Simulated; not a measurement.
# BeHg2 (built on the sites of a database entry of CaHg2): following an unstable mode, part 2 of 3

Which phase does BeHg2 (built on the sites of a database entry of CaHg2) fall into along its unstable mode, and how much energy does it gain?

DFT LDA, scalar-relativistic, plane waves, norm-conserving pseudopotentials.

So far. Step 4 (The mode frozen in, largest atomic shift 0.6 Å): The run ends at a pressure of -0.32 GPa, with forces up to 0.24 eV/Å. Step 5 (Energy along the mode, all amplitudes (two of the runs …): The lowest of the steps tried is the last one, at 0.6 Å, 24.0 meV/atom below the parent; the bottom of the well need not coincide with a step.

The structure was built from a prototype and need not be the compound's stable phase.

### Step 6. Relaxation from the frozen mode

Starting from the lowest point found, all atoms and the cell are let go, so that strain and other modes of the same symmetry can join in.

Input file input.yaml:

```yaml
crystal:
  lattice:
    - [4.5874008262, 0.0, 0.0]
    - [2.2937004131, 3.9728056528, 0.0]
    - [0.0, 0.0, 6.4221099616]
  atoms:
    - { symbol: Be, position: [-0.1510267686, 0.0755133843, 0.5] }
    - { symbol: Be, position: [0.1510267686, -0.0755133843, 0.0] }
    - { symbol: Hg, position: [0.2134846699, 0.393257665, 0.4999937127] }
    - { symbol: Hg, position: [0.4531819967, 0.2734090016, 0.9999937127] }
    - { symbol: Hg, position: [0.7865153301, 0.606742335, 6.2873e-06] }
    - { symbol: Hg, position: [0.5468180033, 0.7265909984, 0.5000062873] }
kpoints:
  mp_grid: { grid: [9, 9, 6] }
hamiltonian:
  xc: lda
  pseudopotentials: { kind: nc }
scf:
  occupations: { method: methfessel_paxton, width: 0.2 }
output:
  forces: true
  stress: true
  eigenvalues: true
  write_density: true
  write_potential: true
  elf: true
  volumetric_format: npy
relax:
  adjacent_minimum: "off"
  f_tol: 0.002
  max_steps: 120
  cell: { stress_tol: 0.03 }
```

The run is started by

```sh
$ dft run input.yaml --threads 8 --pin off --max-ram 14336MiB --backend cpu --events-out ev --progress --plain --runs-dir out
```

Numbers of over 12 decimals in the logs are rounded to 6 here.

What it wrote:

```text
[...]
Crystal: 6 atoms, lattice volume = 117.042 Å³
Basis set: ecut = 1197.300995 eV, 10987 PW (Γ)
Bands: 53, of which v1, the nominal top of the filled ones, is band 44 counted from 1 (43 counted from 0)
Symmetry: 8 space group operations
[...]
k-points: 100 of 486
[...]
SCF iter   1: F=—  HF=-18898.542543 eV  |F-HF|=—  |Δ(HF+E_count)|=         —  Δρ=5.21e-2  dr2=5.10e0  ethr=3.10e-3  ⟨swp⟩=9.2  Hψ=24090  notcnv=0
[...]
SCF iter   8: F=-18896.946300 eV  HF=-18896.946300 eV  |F-HF|=1.35e-8  |Δ(HF+E_count)|=   4.76e-8  S|Δr|=    0.00e0  Δρ=5.51e-6  dr2=4.17e-8  ethr=1.14e-10  ⟨swp⟩=20.0  Hψ=51823  notcnv=0
SCF 1 converged in 8 iterations: F = -18896.946300 eV  dr2 = 4.17e-8
relax step   1: F+E_penalty+E_count = -18896.94629967 eV  Δ(F+E_penalty+E_count) = +0.000e0 eV  max|allowed force component| = 2.087e-1 eV/Å  Δτ_max = 0.0000 Å  P = -0.320 GPa  Ω = 117.042 Å³  (8 SCF iters, dr2 threshold 1.00e-7 eV, accepted)
Crystal: 6 atoms, lattice volume = 111.845 Å³
Basis set: ecut = 1197.300995 eV, 10477 PW (Γ)
[...]
SCF iter   6: F=-18897.070401 eV  HF=-18897.070401 eV  |F-HF|=1.01e-7  |Δ(HF+E_count)|=   2.61e-7  S|Δr|=    0.00e0  Δρ=1.55e-5  dr2=2.59e-7  ethr=6.82e-10  ⟨swp⟩=14.8  Hψ=51636  notcnv=0
SCF 2 converged in 6 iterations: F = -18897.070401 eV  dr2 = 2.59e-7
relax step   2: F+E_penalty+E_count = -18897.07040065 eV  Δ(F+E_penalty+E_count) = -1.241e-1 eV  max|allowed force component| = 1.207e-1 eV/Å  Δτ_max = 0.0832 Å  P = +0.323 GPa  Ω = 111.845 Å³  energy of the carried Pulay correction = +3.062e-4 eV  (6 SCF iters, dr2 threshold 6.00e-7 eV, accepted)
Crystal: 6 atoms, lattice volume = 109.247 Å³
Basis set: ecut = 1197.300995 eV, 10223 PW (Γ)
[...]
SCF iter   7: F=-18897.132381 eV  HF=-18897.132381 eV  |F-HF|=1.97e-7  |Δ(HF+E_count)|=   1.23e-6  S|Δr|=    0.00e0  Δρ=2.59e-5  dr2=2.79e-7  ethr=6.82e-10  ⟨swp⟩=12.6  Hψ=55088  notcnv=0
SCF 3 converged in 7 iterations: F = -18897.132381 eV  dr2 = 2.79e-7
relax step   3: F+E_penalty+E_count = -18897.13238103 eV  Δ(F+E_penalty+E_count) = -6.198e-2 eV  max|allowed force component| = 4.150e-2 eV/Å  Δτ_max = 0.1955 Å  P = -0.413 GPa  Ω = 109.247 Å³  energy of the carried Pulay correction = +4.647e-4 eV  (7 SCF iters, dr2 threshold 6.00e-7 eV, accepted)
[...]
relax step   4: F+E_penalty+E_count = -18897.13753716 eV  Δ(F+E_penalty+E_count) = -5.156e-3 eV  max|allowed force component| = 1.255e-2 eV/Å  Δτ_max = 0.0139 Å  P = -0.057 GPa  Ω = 109.719 Å³  energy of the carried Pulay correction = +4.356e-4 eV  (5 SCF iters, dr2 threshold 6.00e-7 eV, accepted)
[...]
relax step   5: F+E_penalty+E_count = -18897.13769214 eV  Δ(F+E_penalty+E_count) = -1.550e-4 eV  max|allowed force component| = 3.697e-3 eV/Å  Δτ_max = 0.0058 Å  P = +0.024 GPa  Ω = 109.597 Å³  energy of the carried Pulay correction = +4.431e-4 eV  (6 SCF iters, dr2 threshold 3.04e-8 eV, accepted)
[...]
relax step   6: F+E_penalty+E_count = -18897.13771239 eV  Δ(F+E_penalty+E_count) = -2.025e-5 eV  max|allowed force component| = 2.350e-3 eV/Å  Δτ_max = 0.0020 Å  P = -0.077 GPa  Ω = 109.689 Å³  energy of the carried Pulay correction = +4.374e-4 eV  (5 SCF iters, dr2 threshold 1.00e-8 eV, accepted)
[...]
relax step   7: F+E_penalty+E_count = -18897.13774198 eV  Δ(F+E_penalty+E_count) = -2.959e-5 eV  max|allowed force component| = 9.446e-4 eV/Å  Δτ_max = 0.0006 Å  P = +0.006 GPa  Ω = 109.616 Å³  energy of the carried Pulay correction = +4.419e-4 eV  (4 SCF iters, dr2 threshold 2.96e-8 eV, accepted)
[...]
SCF iter   6: F=-18897.137499 eV  HF=-18897.137499 eV  |F-HF|=3.64e-12  |Δ(HF+E_count)|=  1.46e-11  S|Δr|=    0.00e0  Δρ=7.37e-8  dr2=4.03e-12  ethr=1.00e-12  ⟨swp⟩=9.3  Hψ=31409  notcnv=0
SCF 8 converged in 6 iterations: F = -18897.137499 eV  dr2 = 4.03e-12
relax step   8: F+E_penalty+E_count = -18897.13749895 eV  Δ(F+E_penalty+E_count) = +2.430e-4 eV  max|allowed force component| = 9.374e-4 eV/Å  Δτ_max = 0.0000 Å  P = +0.005 GPa  Ω = 109.616 Å³  stress off target by 1.23e-2 GPa  SCF on the basis re-selected at this cell (its energy is not comparable with the rows above)  (6 SCF iters)
basis re-selected at this cell: Δ(F+E_penalty+E_count) = +2.430e-4 eV, ΔP = -0.001 GPa vs the last step (what re-selecting the basis moved, of the pressure what is left beyond the Pulay correction that the steps carried, after the strain that the cell walked since its last selection, with what the two solves' SCF thresholds leave and, on support functions, any second-order correction that the steps lacked; it is no measure of the basis error at this ecutwfc). The dense FFT grid was sized anew with the basis: this SCF ran on 54×54×72 points, the steps before it on 54×54×75, so part of this shift can come from that change (see relax.cell in the input reference). [rest of the remark cut]
SCF converged after 6 iterations
[...]
Free energy (F): -18897.137499 eV
[...]
Internal energy: -18897.139064 eV  (E = F + TS)
E sigma→0 (E₀):  -18897.137890 eV
Entropy (-TS):   0.001565 eV (0.261 meV/atom)
Fermi energy:    14.435830 eV
[...]
--- Forces (eV/Å), atoms counted from 1 ---
  atom   1  Be    -0.00005947     0.00003433     0.00000000
  atom   2  Be     0.00005947    -0.00003433    -0.00000000
  atom   3  Hg     0.00093739    -0.00054120    -0.00000000
  atom   4  Hg     0.00050596    -0.00029212    -0.00000000
  atom   5  Hg    -0.00093739     0.00054120     0.00000000
  atom   6  Hg    -0.00050596     0.00029212     0.00000000
  max |Σ_I F_I| component: 2.78e-17 eV/Å
--- Stress (GPa, compression-positive) ---
        0.009912      -0.004084      -0.000000
       -0.004084       0.005197       0.000000
       -0.000000       0.000000       0.000606
  P = ⅓ Tr σ = 0.0052 GPa (0.052 kbar)
--- Band table (eV; the first three rows and the last of 100) ---
  k-point 0: bands = [... 40 lower, 10.5824, 15.5782, 15.5784, 15.8658, 15.9726, 16.1089, 16.1570, 18.3237, ... 5 higher]
  k-point 1: bands = [... 40 lower, 11.9548, 15.6533, 15.6934, 15.9422, 16.0487, 16.2467, 16.2587, 17.7650, ... 5 higher]
  k-point 2: bands = [... 40 lower, 13.7901, 15.8541, 16.0062, 16.2075, 16.2696, 16.5541, 16.6406, 17.0667, ... 5 higher]
  k-point 99: bands = [... 40 lower, 9.0704, 9.0704, 12.2898, 12.2898, 16.0008, 16.0008, 18.0128, 18.0128, ... 5 higher]
--- Relaxed structure (7 steps of the walk, 7 accepted, 1 SCFs on fresh bases) ---
  F+E_penalty+E_count = -18897.13749895 eV   max|allowed force component| = 9.374e-4 eV/Å   (the final SCF, on the basis selected at the relaxed cell)
  cell:  # Å, volume = 109.6158 Å³
    - [4.633566, -0.024761, 0.0]
    - [2.295339, 3.975644, 0.0]
    - [0.0, 0.0, 5.932152]
  atoms:
    - { symbol: Be, position: [-0.181904, 0.090952, 0.500000] }
    - { symbol: Be, position: [0.181904, -0.090952, 0.0] }
    - { symbol: Hg, position: [0.143523, 0.428239, 0.500000] }
    - { symbol: Hg, position: [0.521409, 0.239296, 1.000000] }
    - { symbol: Hg, position: [0.856477, 0.571761, 3.621065849512136e-17] }
    - { symbol: Hg, position: [0.478591, 0.760704, 0.500000] }
```

Wall time 3.3 min (8 threads of Arm Neoverse V1, shared host); peak memory 2.3 GiB; 25 min of CPU time.

Step by step:

```csv
step,energy less that of the first step (eV),largest force component (eV/Å),pressure (GPa),volume (Å³)
1,0.0000,0.2087,-0.32,117.04
2,-0.1241,0.1207,0.32,111.85
3,-0.1861,0.0415,-0.41,109.25
4,-0.1912,0.0125,-0.06,109.72
5,-0.1914,0.0037,0.02,109.60
6,-0.1914,0.0024,-0.08,109.69
7,-0.1914,0.0009,0.01,109.62
8*,-0.1912,0.0009,0.01,109.62
```

Relaxation steps marked * repeat the geometry before them on a plane-wave basis chosen anew for their cell, so energy and pressure can jump there.

Forces are held to the 8 operations that the run works with; a distortion that breaks them can't arise in this run.

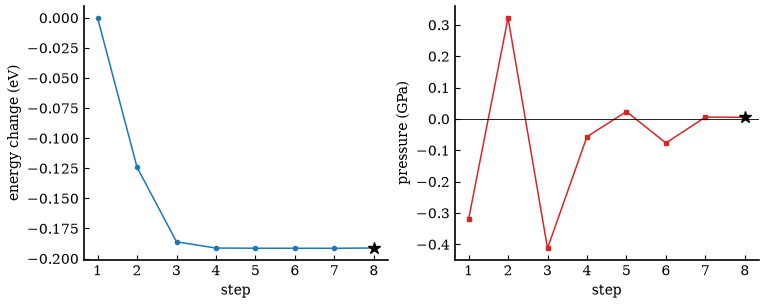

Energy and pressure along the relaxation. Stars mark steps on a basis chosen anew.

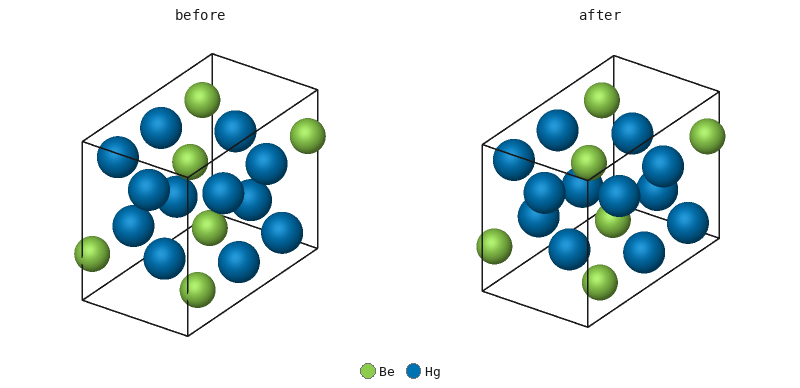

Before and after, at one scale.

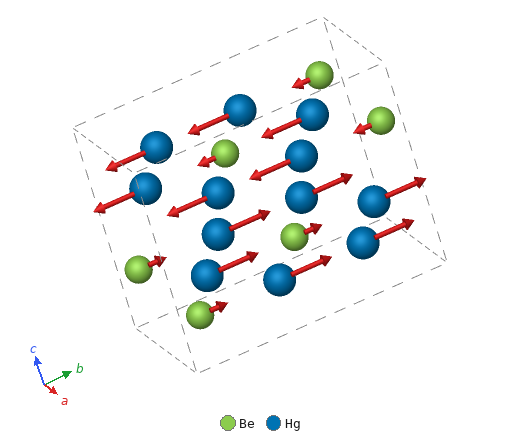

Displacements in the relaxation, exaggerated, measured against the changing cell; the longest in the cell stands for 0.28 Å. Some periodic images of atoms are drawn too.

```csv
"conventional cell, symmetrised",before,after,change
a (Å),4.587,4.591,+0.1 %
b (Å),7.946,8.050,+1.3 %
c (Å),6.422,5.932,-7.6 %
volume (Å³/atom),19.51,18.27,-6.3 %
```

The atoms that moved most (Å, as changes of fractional coordinates times the final cell):

```csv
atom,dx,dy,dz,length
Hg5,0.244,-0.141,0.000,0.282
Hg3,-0.244,0.141,0.000,0.282
Hg6,-0.238,0.137,0.000,0.275
Hg4,0.238,-0.137,0.000,0.275
Be1,-0.108,0.062,0.000,0.124
Be2,0.108,-0.062,0.000,0.124
```

The relaxed structure:

```xyz
6
Lattice="4.6336 -0.0248 0.0000 2.2953 3.9756 0.0000 0.0000 0.0000 5.9322" Properties=species:S:1:pos:R:3 pbc="T T T"
Be   -0.6341    0.3661    2.9661
Be    0.6341   -0.3661    0.0000
Hg    1.6480    1.6990    2.9661
Hg    2.9652    0.9384    5.9322
Hg    5.2809    2.2519    0.0000
Hg    3.9637    3.0124    2.9661
```

Numbers from this step:

* pressure: 0.005238 GPa
* volume per atom: 18.27 Å³

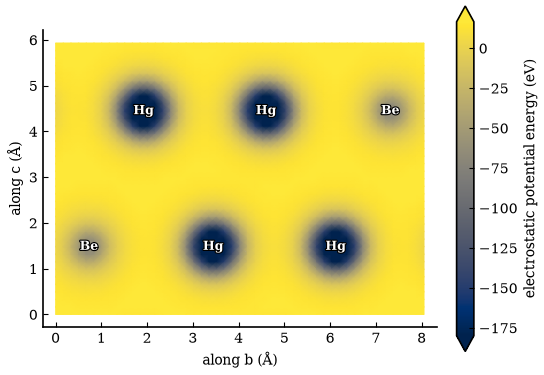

Electrostatic potential energy in the bc plane of the conventional cell at fractional x = 0.000, with atoms of Be and Hg within 0.2 Å of it. With pseudopotentials it is smooth inside the atoms' cores, unlike the true potential.

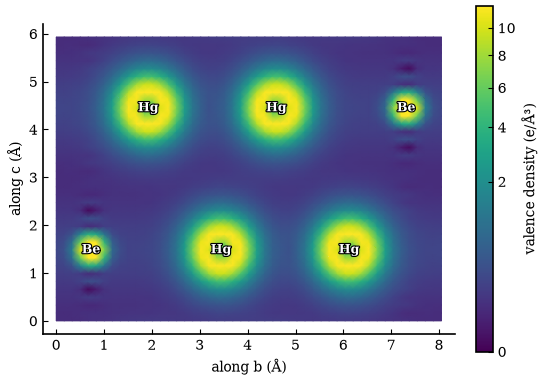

Valence density in the bc plane of the conventional cell at fractional x = 0.000, with atoms of Be and Hg within 0.2 Å of it. It is the smooth field of the valence electrons, not physical close to the nuclei. The colour scale is stretched toward low values.

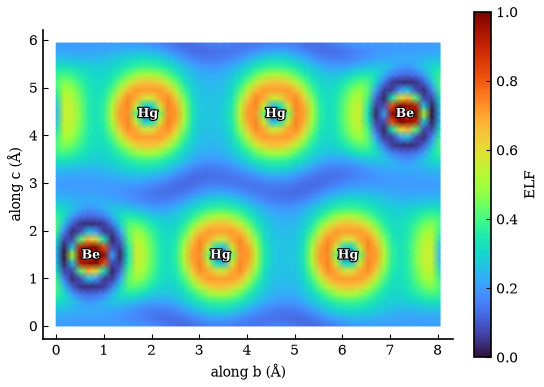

ELF in the bc plane of the conventional cell at fractional x = 0.000, with atoms of Be and Hg within 0.2 Å of it. It is the smooth field of the valence electrons, not physical close to the nuclei.

The distorted start has space group Cmcm; the relaxation ends in Cmcm.

### Step 7. The new phase in its own primitive cell

The relaxed structure is symmetrised, reduced to its primitive cell and relaxed tightly, as its phonons need.

Input file input.yaml:

```yaml
crystal:
  lattice:
    - [2.2953392289, -4.025166622, 0.0]
    - [2.2953392289, 4.025166622, 0.0]
    - [0.0, 0.0, 5.9321520035]
  atoms:
    - { symbol: Be, position: [0.9090481126, 0.0909518874, 0.25] }
    - { symbol: Be, position: [0.0909518874, 0.9090481126, 0.75] }
    - { symbol: Hg, position: [0.5717612608, 0.4282387392, 0.25] }
    - { symbol: Hg, position: [0.7607043983, 0.2392956017, 0.75] }
    - { symbol: Hg, position: [0.4282387392, 0.5717612608, 0.75] }
    - { symbol: Hg, position: [0.2392956017, 0.7607043983, 0.25] }
kpoints:
  mp_grid: { grid: [10, 10, 6] }
hamiltonian:
  xc: lda
  pseudopotentials: { kind: nc }
scf:
  occupations: { method: methfessel_paxton, width: 0.2 }
output:
  forces: true
  stress: true
  eigenvalues: true
relax:
  adjacent_minimum: "off"
  f_tol: 0.001
  max_steps: 60
  cell: { stress_tol: 0.01 }
```

What it wrote:

```text
[...]
Crystal: 6 atoms, lattice volume = 109.616 Å³
Basis set: ecut = 1197.300995 eV, 10279 PW (Γ)
Bands: 53, of which v1, the nominal top of the filled ones, is band 44 counted from 1 (43 counted from 0)
Symmetry: 8 space group operations
[...]
k-points: 124 of 600
[...]
cell:  # Å, volume = 109.4486 Å³
    - [2.311906, -4.005869, 0]
    - [2.311906, 4.005869, 0]
    - [0, 0, 5.908990]
  atoms:
    - { symbol: Be, position: [0.909318, 0.090682, 0.25] }
    - { symbol: Be, position: [0.090682, 0.909318, 0.750000] }
    - { symbol: Hg, position: [0.571847, 0.428153, 0.25] }
    - { symbol: Hg, position: [0.762583, 0.237417, 0.750000] }
    - { symbol: Hg, position: [0.428153, 0.571847, 0.750000] }
    - { symbol: Hg, position: [0.237417, 0.762583, 0.25] }
[key lines of the parts left out:]
SCF converged after 5 iterations
Free energy (F): -18897.127762 eV
Fermi energy:    14.453014 eV
P = ⅓ Tr σ = -0.0048 GPa (-0.048 kbar)
```

The job ended after 2.4 min (8 threads; peak memory 2.5 GiB; 18 min of CPU time).

Relaxation path:

```csv
step,energy less that of the first step (eV),largest force component (eV/Å),pressure (GPa),volume (Å³)
1,0.0000,0.0133,0.10,109.62
2,-0.0007,0.0284,-0.06,109.51
3,-0.0011,0.0146,-0.01,109.40
4,-0.0013,0.0045,0.00,109.43
5,-0.0013,0.0007,0.00,109.45
6*,-0.0013,0.0007,0.00,109.45
```

Relaxation steps marked * repeat the geometry before them on a plane-wave basis chosen anew for their cell, so energy and pressure can jump there.

The run keeps the 8 symmetry operations that it works with, so distortions that break them were not tested.

```csv
"conventional cell, symmetrised",before,after,change
a (Å),4.591,4.624,+0.7 %
b (Å),8.050,8.012,-0.5 %
c (Å),5.932,5.909,-0.4 %
volume (Å³/atom),18.27,18.24,-0.2 %
```

The atoms that moved most (Å, as changes of fractional coordinates times the final cell):

```csv
atom,dx,dy,dz,length
Hg4,0.000,-0.015,0.000,0.015
Hg6,0.000,0.015,0.000,0.015
```

Numbers from this step:

```
pressure        : -0.004777 GPa
volume per atom : 18.24 Å³
```

The largest force component left is 0.71 meV/Å and the pressure is -0.005 GPa, within the tolerances set. The cell now holds 18.24 Å³/atom.

(Continued in part 3 of 3.)

[Logs are printed without paths, hosts, clocks, repeated set-up lines and the standing remarks that a program may print on its own settings, such as how far it seeks lower states.]

[Hosts, paths, dates, database ids (printed as entryN), source tags and the programs' standing remarks are cut or masked in the printed files.]
